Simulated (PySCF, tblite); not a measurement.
# C2H6S2: changes of charge, part 2 of 2

tblite 0.8.0 and PySCF 2.14.0. Atoms count from 0. The steps go on from the part before.

## Step 10: Geometry optimisation at PBE0-D3(BJ)/def2-SVP

This step treats C2H6S2+ (doublet), labelled `CS[S+]C` (the label fixes atoms and charge, not where charge and spin sit).

Job settings and geometry (Å):

```
{"job": {"xc": "PBE0", "basis": "def2-SVP", "d3": "d3bj", "grid": 1, "kind": "geom"}, "charge": 1, "multiplicity": 2}
C      1.536450    -0.261524    -0.058333
S      1.074066     0.910557     1.231889
S     -0.941801     1.135087     1.147475
C     -1.541224     0.075291    -0.183452
H      2.615908    -0.367652     0.024885
H      1.291760     0.127023    -1.043356
H      1.069381    -1.228920     0.105966
H     -1.143746     0.395000    -1.143299
H     -1.303444    -0.967250     0.011730
H     -2.622195     0.200626    -0.184810
```

What it wrote:

```text
step   0  E = -875.22823670  max force = 0.008946
step   1  E = -875.22865304  max force = 0.001947
step   2  E = -875.22887256  max force = 0.001034
step   3  E = -875.22907536  max force = 0.000660
step   4  E = -875.22911147  max force = 0.000341
step   5  E = -875.22916810  max force = 0.000443
step   6  E = -875.22917949  max force = 0.000337
optimisation converged
```

Run time: 30 s. Hardware: 1 thread of Arm Neoverse V1, shared host.

Relaxation path:

```csv
step,energy from step 0 (eV),largest force component (eV/Å)
0,0.0000,0.4600
1,-0.0113,0.1001
2,-0.0173,0.0532
3,-0.0228,0.0339
4,-0.0238,0.0175
5,-0.0253,0.0228
6,-0.0257,0.0173
```

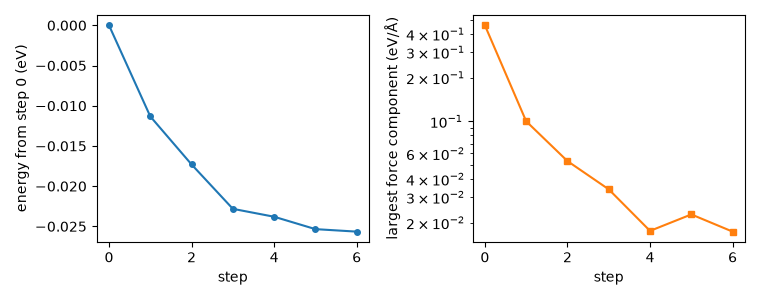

Energy and largest force along the relaxation.

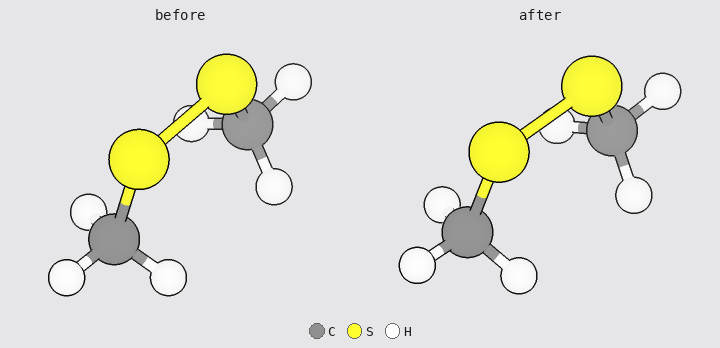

Before and after, at one scale.

Close pairs (by a distance rule), those that changed most:

```csv
bond,before (Å),after (Å),change (Å)
S1–S2,2.030,2.016,-0.014
C0–H4,1.088,1.101,+0.013
C3–H9,1.088,1.101,+0.013
C0–H6,1.087,1.100,+0.013
C0–H5,1.087,1.099,+0.013
C3–H7,1.087,1.100,+0.013
C3–H8,1.087,1.099,+0.012
S2–C3,1.804,1.796,-0.008
```

The final coordinates are the input of the step that follows.

```csv
at the end point,value
point group (found at 0.08 Å tolerance),C2v
"rotational constants (GHz, main isotopes)","7.378, 3.427, 2.415"
⟨S²⟩,0.753
```

## Step 11: Harmonic vibrations (C2H6S2+ (doublet), CS[S+]C): PBE0-D3(BJ)/def2-SVP

Job settings and geometry (Å):

```
{"job": {"xc": "PBE0", "basis": "def2-SVP", "d3": "d3bj", "grid": 2, "kind": "hessian"}, "charge": 1, "multiplicity": 2}
C      1.542112    -0.304663     0.075168
S      0.984655     0.890676     1.293001
S     -0.998846     1.153378     1.045096
C     -1.532362     0.113743    -0.318257
H      2.622591    -0.393408     0.268947
H      1.383502     0.066034    -0.947694
H      1.061762    -1.280830     0.234771
H     -1.046173     0.415932    -1.257011
H     -1.367275    -0.950214    -0.095912
H     -2.613923     0.309916    -0.387049
```

What it wrote:

```text
coarse grid: 9144 points
cycle   1  E = -875.1231082527  dE =  5.340e-01  |g| = 1.997e-01  |ddm| = 2.240e+00
cycle   2  E = -875.1274033095  dE = -4.295e-03  |g| = 1.817e-01  |ddm| = 4.862e-01
cycle   3  E = -875.1460386260  dE = -1.864e-02  |g| = 3.497e-02  |ddm| = 2.427e-01
cycle   4  E = -875.1467125653  dE = -6.739e-04  |g| = 1.221e-02  |ddm| = 4.876e-02
cycle   5  E = -875.1467969997  dE = -8.443e-05  |g| = 1.859e-03  |ddm| = 1.203e-02
cycle   6  E = -875.1467995270  dE = -2.527e-06  |g| = 6.053e-04  |ddm| = 3.235e-03
final grid: 78144 points
cycle   7  E = -875.2291678051  dE = -1.348e-05  |g| = 5.418e-03  |ddm| = 1.739e-02
cycle   8  E = -875.2291554465  dE =  1.236e-05  |g| = 7.122e-03  |ddm| = 1.203e-02
cycle   9  E = -875.2291834142  dE = -2.797e-05  |g| = 3.055e-04  |ddm| = 7.242e-03
cycle  10  E = -875.2291834749  dE = -6.073e-08  |g| = 4.923e-05  |ddm| = 4.355e-04
cycle  11  E = -875.2291834769  dE = -2.001e-09  |g| = 2.473e-05  |ddm| = 9.301e-05
cycle  12  E = -875.2291834772  dE = -2.985e-10  |g| = 1.983e-05  |ddm| = 5.477e-05
cycle  13  E = -875.2291834775  dE = -2.744e-10  |g| = 4.690e-06  |ddm| = 2.959e-05
cycle  14  E = -875.2291834775  dE = -1.023e-11  |g| = 1.809e-06  |ddm| = 9.594e-06
converged SCF energy = -875.2291834775

mode    cm-1
  1      64.7
  2     157.9
  3     201.7
  4     217.9
  5     313.0
  6     552.6
  7     710.0
  8     715.7
  9     918.5
 10     926.5
 11     960.7
 12     965.0
 13    1310.6
 14    1333.9
 15    1402.2
 16    1405.6
 17    1422.2
 18    1426.2
 19    3060.3
 20    3062.1
 21    3185.8
 22    3186.9
 23    3198.7
 24    3200.8
ZPE 202.764  H(298)-E 222.042  G(298)-E 123.765 kJ/mol  S 329.62 J/(mol K)
```

Run time: 3 min. Hardware: 1 thread of Arm Neoverse V1, shared host; peak memory 1.6 GiB.

Zero-point energy 202.76 kJ/mol (xTB gave 196.66).

## Step 12: Single point (C₂H₆S₂): wB97X-D3(BJ)/ma-def2-TZVP

Geometry: PBE0-D3(BJ)/def2-SVP, that of another charge or spin state.

The job, as its differences from that of step 11:

```diff
@@ -1,2 +1,2 @@
-{"job": {"xc": "PBE0", "basis": "def2-SVP", "d3": "d3bj", "grid": 2, "kind": "hessian"}, "charge": 1, "multiplicity": 2}
+{"job": {"kind": "sp", "xc": "wB97X", "basis": "ma-def2-TZVP", "d3": "d3bj", "grid": 2}, "charge": 0, "multiplicity": 1}
 C      1.542112    -0.304663     0.075168
```

What it wrote:

```text
coarse grid: 9144 points
cycle   1  E = -876.2962188014  dE =  3.442e-01  |g| = 2.747e-01  |ddm| = 2.221e+00
cycle   2  E = -876.3160301770  dE = -1.981e-02  |g| = 1.708e-01  |ddm| = 4.181e-01
cycle   3  E = -876.3230737884  dE = -7.044e-03  |g| = 4.302e-02  |ddm| = 1.334e-01
cycle   4  E = -876.3236195256  dE = -5.457e-04  |g| = 1.079e-02  |ddm| = 4.227e-02
cycle   5  E = -876.3236647886  dE = -4.526e-05  |g| = 2.964e-03  |ddm| = 1.657e-02
cycle   6  E = -876.3236689125  dE = -4.124e-06  |g| = 9.011e-04  |ddm| = 5.775e-03
final grid: 78144 points
cycle   7  E = -876.3241817057  dE = -2.765e-05  |g| = 3.388e-03  |ddm| = 2.630e-02
cycle   8  E = -876.3241827095  dE = -1.004e-06  |g| = 2.770e-03  |ddm| = 3.965e-03
cycle   9  E = -876.3241844076  dE = -1.698e-06  |g| = 2.188e-04  |ddm| = 1.903e-03
cycle  10  E = -876.3241844255  dE = -1.797e-08  |g| = 9.220e-05  |ddm| = 3.529e-04
cycle  11  E = -876.3241844284  dE = -2.870e-09  |g| = 1.859e-05  |ddm| = 1.171e-04
converged SCF energy = -876.3241844284
```

Wall time 6.5 s (1 thread of Arm Neoverse V1, shared host); peak memory 0.66 GiB.

## Step 13: Single point (C2H6S2+ (doublet), CS[S+]C): wB97X-D3(BJ)/ma-def2-TZVP

Geometry: PBE0-D3(BJ)/def2-SVP.

The job, as its differences from that of step 12:

```diff
@@ -1,2 +1,2 @@
-{"job": {"kind": "sp", "xc": "wB97X", "basis": "ma-def2-TZVP", "d3": "d3bj", "grid": 2}, "charge": 0, "multiplicity": 1}
+{"job": {"kind": "sp", "xc": "wB97X", "basis": "ma-def2-TZVP", "d3": "d3bj", "grid": 2}, "charge": 1, "multiplicity": 2}
 C      1.542112    -0.304663     0.075168
```

What it wrote:

```text
final grid: 78144 points
cycle   1  E = -876.0326609188  dE = -2.721e-02  |g| = 1.367e-01  |ddm| = 4.341e-01
cycle   2  E = -876.0380767226  dE = -5.416e-03  |g| = 8.997e-02  |ddm| = 2.065e-01
cycle   3  E = -876.0413961271  dE = -3.319e-03  |g| = 9.244e-03  |ddm| = 7.263e-02
cycle   4  E = -876.0414573072  dE = -6.118e-05  |g| = 4.033e-03  |ddm| = 1.017e-02
cycle   5  E = -876.0414762523  dE = -1.895e-05  |g| = 1.208e-03  |ddm| = 7.109e-03
cycle   6  E = -876.0414781781  dE = -1.926e-06  |g| = 3.258e-04  |ddm| = 2.035e-03
cycle   7  E = -876.0414783071  dE = -1.290e-07  |g| = 9.018e-05  |ddm| = 5.414e-04
cycle   8  E = -876.0414783210  dE = -1.385e-08  |g| = 1.994e-05  |ddm| = 2.397e-04
cycle   9  E = -876.0414783218  dE = -8.208e-10  |g| = 6.902e-06  |ddm| = 4.967e-05
converged SCF energy = -876.0414783218
```

Wall time 12 s (1 thread of Arm Neoverse V1, shared host); peak memory 0.74 GiB.

## Step 14: Single point (C₂H₆S₂): wB97X-D3(BJ)/ma-def2-TZVP in acetonitrile

Geometry: PBE0-D3(BJ)/def2-SVP.

Job settings and geometry (Å):

```
{"job": {"kind": "sp", "xc": "wB97X", "basis": "ma-def2-TZVP", "d3": "d3bj", "grid": 2, "solvent": "acetonitrile"}, "charge": 0, "multiplicity": 1}
C      1.861980    -0.049630    -0.197882
S      0.861460     0.261363     1.281027
S     -0.760352     1.267634     0.513983
C     -1.866593    -0.083542     0.029202
H      2.772848    -0.561193     0.148817
H      2.140262     0.893788    -0.686668
H      1.337364    -0.703487    -0.908673
H     -1.435664    -0.687526    -0.781728
H     -2.104569    -0.721602     0.890932
H     -2.789347     0.393123    -0.335259
```

What it wrote:

```text
final grid: 78144 points
cycle   1  E = -876.3505185244  dE = -8.065e-04  |g| = 1.393e-02  |ddm| = 1.123e-01
cycle   2  E = -876.3506171920  dE = -9.867e-05  |g| = 7.617e-03  |ddm| = 4.774e-02
cycle   3  E = -876.3506368596  dE = -1.967e-05  |g| = 2.875e-03  |ddm| = 1.295e-02
cycle   4  E = -876.3506427069  dE = -5.847e-06  |g| = 7.031e-04  |ddm| = 1.208e-02
cycle   5  E = -876.3506430461  dE = -3.392e-07  |g| = 1.750e-04  |ddm| = 2.783e-03
cycle   6  E = -876.3506430620  dE = -1.584e-08  |g| = 4.853e-05  |ddm| = 3.812e-04
cycle   7  E = -876.3506430640  dE = -2.024e-09  |g| = 1.353e-05  |ddm| = 2.106e-04
converged SCF energy = -876.3506430640
```

Wall time 6.3 s (1 thread of Arm Neoverse V1, shared host); peak memory 0.74 GiB.

## Step 15: Single point (C2H6S2+ (doublet), CS[S+]C): wB97X-D3(BJ)/ma-def2-TZVP in acetonitrile

Geometry: PBE0-D3(BJ)/def2-SVP.

Job settings and geometry (Å):

```
{"job": {"kind": "sp", "xc": "wB97X", "basis": "ma-def2-TZVP", "d3": "d3bj", "grid": 2, "solvent": "acetonitrile"}, "charge": 1, "multiplicity": 2}
C      1.542112    -0.304663     0.075168
S      0.984655     0.890676     1.293001
S     -0.998846     1.153378     1.045096
C     -1.532362     0.113743    -0.318257
H      2.622591    -0.393408     0.268947
H      1.383502     0.066034    -0.947694
H      1.061762    -1.280830     0.234771
H     -1.046173     0.415932    -1.257011
H     -1.367275    -0.950214    -0.095912
H     -2.613923     0.309916    -0.387049
```

What it wrote:

```text
final grid: 78144 points
cycle   1  E = -876.1319802240  dE = -6.130e-04  |g| = 1.073e-02  |ddm| = 6.490e-02
cycle   2  E = -876.1320428010  dE = -6.258e-05  |g| = 5.838e-03  |ddm| = 2.131e-02
cycle   3  E = -876.1320602685  dE = -1.747e-05  |g| = 1.259e-03  |ddm| = 5.205e-03
cycle   4  E = -876.1320619779  dE = -1.709e-06  |g| = 5.272e-04  |ddm| = 3.662e-03
cycle   5  E = -876.1320622056  dE = -2.276e-07  |g| = 9.288e-05  |ddm| = 1.272e-03
cycle   6  E = -876.1320622136  dE = -7.983e-09  |g| = 2.698e-05  |ddm| = 1.897e-04
converged SCF energy = -876.1320622136
```

Wall time 8.9 s (1 thread of Arm Neoverse V1, shared host); peak memory 0.73 GiB.

## Step 16: Changes of charge: wB97X-D3(BJ)/ma-def2-TZVP

This step combines the energies above: geometries from PBE0-D3(BJ)/def2-SVP, zero-point and thermal terms from PBE0-D3(BJ)/def2-SVP.

Job settings and geometry (Å):

```
{"job": {"kind": "rx", "dirs": [1], "geom": {"xc": "PBE0", "basis": "def2-SVP", "d3": "d3bj", "grid": 1}, "hess": 1, "level": {"xc": "wB97X", "basis": "ma-def2-TZVP", "d3": "d3bj", "solvents": ["acetonitrile"]}}, "charge": 0, "multiplicity": 1}
C      1.861980    -0.049630    -0.197882
S      0.861460     0.261363     1.281027
S     -0.760352     1.267634     0.513983
C     -1.866593    -0.083542     0.029202
H      2.772848    -0.561193     0.148817
H      2.140262     0.893788    -0.686668
H      1.337364    -0.703487    -0.908673
H     -1.435664    -0.687526    -0.781728
H     -2.104569    -0.721602     0.890932
H     -2.789347     0.393123    -0.335259
```

Output (the driver's rows laid out field by field):

```text
ionisation and electron attachment, wB97X-D3(BJ)/ma-def2-TZVP // PBE0-D3(BJ)/def2-SVP

row 1
  change                  oxidation
  charge                  1
  multiplicity            2
  vertical_ev             9.0525
  vertical_s2             0.761
  formula                 C2H6S2
  smiles                  CS[S+]C
  kept                    yes
  pieces                  1
  point_group             C2v
  adiabatic_electronic_ev 8.2515
  adiabatic_ev            8.2475
  free_energy_ev          8.2335
  s2                      0.758
  bonds_moved             1 2 2.057 2.016; 0 1 1.812 1.795; 2 3 1.812 1.796
  spin_on                 1 S 0.487; 2 S 0.487
  charge_moved            1 S 0.37; 2 S 0.369
  vertical_back_ev        7.6928
  relaxation_parent_ev    0.5587
  relaxation_ion_ev       0.801
  reorganisation_ev       1.3597
  solution                solvent acetonitrile, absolute_potential_v 5.9299, solvation_parent_kj -15.56, solvation_ion_kj -237.83
```

Wall time 6.3 min (1 thread of Arm Neoverse V1, shared host); peak memory 0.73 GiB.

Energy taken up on oxidation, or given off on reduction (eV; adiabatic with zero-point energy):

```csv
change,product,vertical,adiabatic,free energy,reorganisation,⟨S²⟩
oxidation (multiplicity 2),CS[S+]C,9.05,8.25,8.23,1.36,0.76
```

On oxidation to multiplicity 2 charge changes most on S1 (+0.37 e), S2 (+0.37 e); the spin sits on S1 (0.49), S2 (0.49); the bond S1–S2 goes from 2.057 to 2.016 Å; the absolute potential is 5.93 V in acetonitrile.

## Step 17: Single point (C2H6S2): M06-2X/def2-SVP

Geometry: PBE0-D3(BJ)/def2-SVP.

The job, as its differences from that of step 16:

```diff
@@ -1,2 +1,2 @@
-{"job": {"kind": "rx", "dirs": [1], "geom": {"xc": "PBE0", "basis": "def2-SVP", "d3": "d3bj", "grid": 1}, "hess": 1, "level": {"xc": "wB97X", "basis": "ma-def2-TZVP", "d3": "d3bj", "solvents": ["acetonitrile"]}}, "charge": 0, "multiplicity": 1}
+{"job": {"kind": "sp", "xc": "M06-2X", "basis": "def2-SVP", "grid": 0}, "charge": 0, "multiplicity": 1}
 C      1.861980    -0.049630    -0.197882
```

What it wrote:

```text
final grid: 9144 points
cycle   1  E = -875.6508213592  dE =  2.502e-01  |g| = 2.111e-01  |ddm| = 3.087e+00
cycle   2  E = -875.6649920511  dE = -1.417e-02  |g| = 8.295e-02  |ddm| = 5.725e-01
cycle   3  E = -875.6668495637  dE = -1.858e-03  |g| = 3.005e-02  |ddm| = 1.834e-01
cycle   4  E = -875.6670981904  dE = -2.486e-04  |g| = 1.120e-02  |ddm| = 4.858e-02
cycle   5  E = -875.6671325379  dE = -3.435e-05  |g| = 1.149e-03  |ddm| = 1.194e-02
cycle   6  E = -875.6671330373  dE = -4.994e-07  |g| = 2.953e-04  |ddm| = 2.142e-03
cycle   7  E = -875.6671330709  dE = -3.365e-08  |g| = 4.950e-05  |ddm| = 6.695e-04
cycle   8  E = -875.6671330719  dE = -9.857e-10  |g| = 1.759e-05  |ddm| = 1.177e-04
converged SCF energy = -875.6671330719
```

Run time: 0.79 s. Hardware: 1 thread of Arm Neoverse V1, shared host.

The run ended normally, but its values are not to be used for the molecule: grid level 0 is too coarse.

## Step 18: Single point (C₂H₆S₂+ (doublet)): M06-2X/def2-SVP

Geometry: PBE0-D3(BJ)/def2-SVP, that of another charge or spin state.

The job, as its differences from that of step 17:

```diff
@@ -1,2 +1,2 @@
-{"job": {"kind": "sp", "xc": "M06-2X", "basis": "def2-SVP", "grid": 0}, "charge": 0, "multiplicity": 1}
+{"job": {"kind": "sp", "xc": "M06-2X", "basis": "def2-SVP", "grid": 0}, "charge": 1, "multiplicity": 2}
 C      1.861980    -0.049630    -0.197882
```

What it wrote:

```text
final grid: 9144 points
cycle   1  E = -875.3208824644  dE = -1.873e-02  |g| = 1.394e-01  |ddm| = 6.169e-01
cycle   2  E = -875.3260531394  dE = -5.171e-03  |g| = 1.044e-01  |ddm| = 3.544e-01
cycle   3  E = -875.3324712865  dE = -6.418e-03  |g| = 1.196e-02  |ddm| = 1.491e-01
cycle   4  E = -875.3325558916  dE = -8.461e-05  |g| = 2.719e-03  |ddm| = 1.348e-02
cycle   5  E = -875.3325654972  dE = -9.606e-06  |g| = 1.563e-03  |ddm| = 6.762e-03
cycle   6  E = -875.3325691394  dE = -3.642e-06  |g| = 9.911e-04  |ddm| = 4.310e-03
cycle   7  E = -875.3325708432  dE = -1.704e-06  |g| = 4.232e-04  |ddm| = 2.496e-03
cycle   8  E = -875.3325720701  dE = -1.227e-06  |g| = 3.580e-04  |ddm| = 3.149e-03
cycle   9  E = -875.3325727675  dE = -6.974e-07  |g| = 3.294e-04  |ddm| = 2.278e-03
cycle  10  E = -875.3325733056  dE = -5.381e-07  |g| = 3.301e-04  |ddm| = 1.884e-03
cycle  11  E = -875.3325736831  dE = -3.775e-07  |g| = 3.316e-04  |ddm| = 1.327e-03
...
cycle  80  E = -875.3325499159  dE = -1.112e-06  |g| = 2.260e-04  |ddm| = 2.088e-02
not converged; restarting with damping 0.5 and level shift 0.3
cycle  81  E = -875.3325499530  dE = -3.704e-08  |g| = 9.791e-05  |ddm| = 3.654e-04
cycle  82  E = -875.3325499594  dE = -6.471e-09  |g| = 5.840e-05  |ddm| = 8.420e-05
cycle  83  E = -875.3325499739  dE = -1.447e-08  |g| = 8.211e-05  |ddm| = 2.903e-04
cycle  84  E = -875.3325499845  dE = -1.065e-08  |g| = 6.960e-05  |ddm| = 2.650e-04
cycle  85  E = -875.3325499946  dE = -1.002e-08  |g| = 6.136e-05  |ddm| = 2.064e-04
cycle  86  E = -875.3325500173  dE = -2.277e-08  |g| = 5.881e-05  |ddm| = 4.405e-04
cycle  87  E = -875.3325500334  dE = -1.608e-08  |g| = 5.855e-05  |ddm| = 3.155e-04
cycle  88  E = -875.3325500404  dE = -6.955e-09  |g| = 5.846e-05  |ddm| = 1.369e-04
converged SCF energy = -875.3325500404
```

Wall time 11 s (1 thread of Arm Neoverse V1, shared host).

A normal end doesn't make this result sound: grid level 0 is too coarse.

## Step 19: Single point (C₂H₆S₂): M06-2X/def2-SVP

Geometry: PBE0-D3(BJ)/def2-SVP, that of another charge or spin state.

Job settings and geometry (Å):

```
{"job": {"kind": "sp", "xc": "M06-2X", "basis": "def2-SVP", "grid": 0}, "charge": 0, "multiplicity": 1}
C      1.542112    -0.304663     0.075168
S      0.984655     0.890676     1.293001
S     -0.998846     1.153378     1.045096
C     -1.532362     0.113743    -0.318257
H      2.622591    -0.393408     0.268947
H      1.383502     0.066034    -0.947694
H      1.061762    -1.280830     0.234771
H     -1.046173     0.415932    -1.257011
H     -1.367275    -0.950214    -0.095912
H     -2.613923     0.309916    -0.387049
```

What it wrote:

```text
final grid: 9144 points
cycle   1  E = -875.6231569989  dE =  3.620e-01  |g| = 2.401e-01  |ddm| = 3.129e+00
cycle   2  E = -875.6389919049  dE = -1.583e-02  |g| = 1.319e-01  |ddm| = 7.058e-01
cycle   3  E = -875.6437008190  dE = -4.709e-03  |g| = 4.466e-02  |ddm| = 2.672e-01
cycle   4  E = -875.6442495116  dE = -5.487e-04  |g| = 1.261e-02  |ddm| = 5.378e-02
cycle   5  E = -875.6442931031  dE = -4.359e-05  |g| = 9.581e-04  |ddm| = 1.413e-02
cycle   6  E = -875.6442934837  dE = -3.806e-07  |g| = 3.114e-04  |ddm| = 1.941e-03
cycle   7  E = -875.6442935142  dE = -3.049e-08  |g| = 9.156e-05  |ddm| = 5.864e-04
cycle   8  E = -875.6442935168  dE = -2.649e-09  |g| = 1.829e-05  |ddm| = 1.449e-04
converged SCF energy = -875.6442935168
```

Wall time 0.83 s (1 thread of Arm Neoverse V1, shared host).

The run ended normally, but its values are not to be used for the molecule: grid level 0 is too coarse.

## Step 20: Single point (C₂H₆S₂+ (doublet), CS[S+]C): M06-2X/def2-SVP

Geometry: PBE0-D3(BJ)/def2-SVP.

The job, as its differences from that of step 19:

```diff
@@ -1,2 +1,2 @@
-{"job": {"kind": "sp", "xc": "M06-2X", "basis": "def2-SVP", "grid": 0}, "charge": 0, "multiplicity": 1}
+{"job": {"kind": "sp", "xc": "M06-2X", "basis": "def2-SVP", "grid": 0}, "charge": 1, "multiplicity": 2}
 C      1.542112    -0.304663     0.075168
```

What it wrote:

```text
final grid: 9144 points
cycle   1  E = -875.3466729944  dE = -1.832e-02  |g| = 1.435e-01  |ddm| = 6.275e-01
cycle   2  E = -875.3515304185  dE = -4.857e-03  |g| = 1.124e-01  |ddm| = 3.743e-01
cycle   3  E = -875.3590014472  dE = -7.471e-03  |g| = 1.403e-02  |ddm| = 1.621e-01
cycle   4  E = -875.3591097865  dE = -1.083e-04  |g| = 2.070e-03  |ddm| = 1.343e-02
cycle   5  E = -875.3591145133  dE = -4.727e-06  |g| = 8.023e-04  |ddm| = 4.035e-03
cycle   6  E = -875.3591152044  dE = -6.911e-07  |g| = 1.870e-04  |ddm| = 1.362e-03
cycle   7  E = -875.3591152666  dE = -6.224e-08  |g| = 5.936e-05  |ddm| = 5.084e-04
cycle   8  E = -875.3591152722  dE = -5.547e-09  |g| = 2.751e-05  |ddm| = 1.493e-04
converged SCF energy = -875.3591152722
```

It took 1.3 s on 1 thread of Arm Neoverse V1, shared host.

A normal end doesn't make this result sound: grid level 0 is too coarse.

## Step 21: Changes of charge: M06-2X/def2-SVP

This step combines the energies above: geometries from PBE0-D3(BJ)/def2-SVP, zero-point and thermal terms from PBE0-D3(BJ)/def2-SVP.

Job settings and geometry (Å):

```
{"job": {"kind": "rx", "dirs": [1], "geom": {"xc": "PBE0", "basis": "def2-SVP", "d3": "d3bj", "grid": 1}, "hess": 1, "level": {"xc": "M06-2X", "basis": "def2-SVP", "grid": 0}}, "charge": 0, "multiplicity": 1}
C      1.861980    -0.049630    -0.197882
S      0.861460     0.261363     1.281027
S     -0.760352     1.267634     0.513983
C     -1.866593    -0.083542     0.029202
H      2.772848    -0.561193     0.148817
H      2.140262     0.893788    -0.686668
H      1.337364    -0.703487    -0.908673
H     -1.435664    -0.687526    -0.781728
H     -2.104569    -0.721602     0.890932
H     -2.789347     0.393123    -0.335259
```

Output (the driver's rows laid out field by field):

```text
ionisation and electron attachment, M06-2X/def2-SVP // PBE0-D3(BJ)/def2-SVP

row 1
  change                  oxidation
  charge                  1
  multiplicity            2
  vertical_ev             9.1045
  vertical_s2             0.754
  formula                 C2H6S2
  smiles                  CS[S+]C
  kept                    yes
  pieces                  1
  point_group             C2v
  adiabatic_electronic_ev 8.3816
  adiabatic_ev            8.3775
  free_energy_ev          8.3636
  s2                      0.752
  bonds_moved             1 2 2.057 2.016; 0 1 1.812 1.795; 2 3 1.812 1.796
  spin_on                 1 S 0.49; 2 S 0.49
  charge_moved            1 S 0.362; 2 S 0.359
  vertical_back_ev        7.7601
  relaxation_parent_ev    0.6215
  relaxation_ion_ev       0.7229
  reorganisation_ev       1.3444
```

Run time: 14 s. Hardware: 1 thread of Arm Neoverse V1, shared host.

**Diagnosis.** The input is at fault (the grid is far too coarse), so its values are no properties of the molecule.

## Step 22: Summary of results

This closing draws on all 2 parts.

| quantity | value |
| --- | --- |
| strongest single infrared mode (GFN2-xTB) | 704 cm⁻¹, 32 km/mol |
| zero-point energy (GFN2-xTB) | 47.3 kcal/mol |
| point group | C2 |
| rotational constants (main isotopes) | 8.16, 2.76, 2.55 GHz |
| ionisation energy (wB97X-D3(BJ)/ma-def2-TZVP) | vertical 9.05 eV, adiabatic 8.25 eV |
| runs | 0 failed, 5 ended on unsound input |

**Reading.** No mode is imaginary among the 24: a minimum at this level. The strongest single mode, at 704 cm⁻¹, is carried by C3, C0, S2, S1. Unscaled tight-binding wavenumbers are off by several per cent, some by more. Its intensities can rank the bands wrongly. Relaxing lowered the energy by 0.039 eV in 3 steps; the close pair that moved most is S1–S2, from 2.027 to 2.057 Å (PBE0/def2-SVP). At wB97X-D3(BJ)/ma-def2-TZVP, relaxation with the zero-point term after oxidation moves the energy taken up from 9.05 eV (vertical) to 8.25 eV (adiabatic, with zero-point energy).
